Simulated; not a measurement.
# Into the barrier: Ta/CaO/Ta

The density of states of Ta/CaO/Ta, layer by layer along the current (PBE). Dotted lines bound the barrier, the dashed one is the Fermi level; the scale's end colour stands for higher values too. The parts are Ta bcc (001), CaO rock salt (001) and Ta bcc (001). To fit on one net, parts of the stack are strained in the plane by up to 1.6 %. Spin–orbit coupling is left out. The stack stands between vacuum, so its outermost layers are free surfaces.

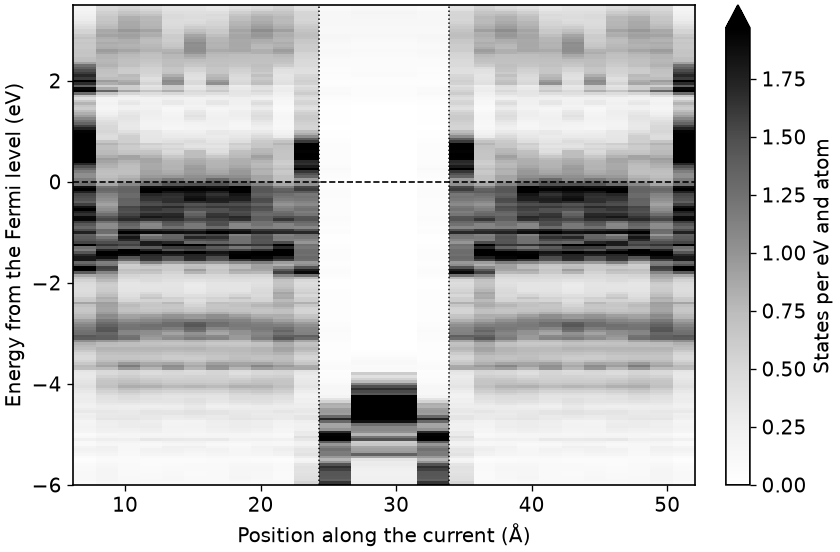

Within 0.15 eV of the Fermi level the layers inside both electrodes have 0.85 to 1.4 states per eV and atom; the barrier's first layer has 0.048 (Ca/O), its last one 0.048 (Ca/O), and those between them about 0.0028. States of a metal reach a little way into an insulator beside it; here few of them are left in the middle. Only some of the empty bands were computed, so the map stops below the last of them and may lack states near its top.

Cost of the run (SCF, transmission and DOS, PBE, Ca2Ta11O2, 30 atoms, k-mesh 8×8×1, cutoff 420 eV): 76 s of wall time on 8 threads of Arm Neoverse V2, shared host.
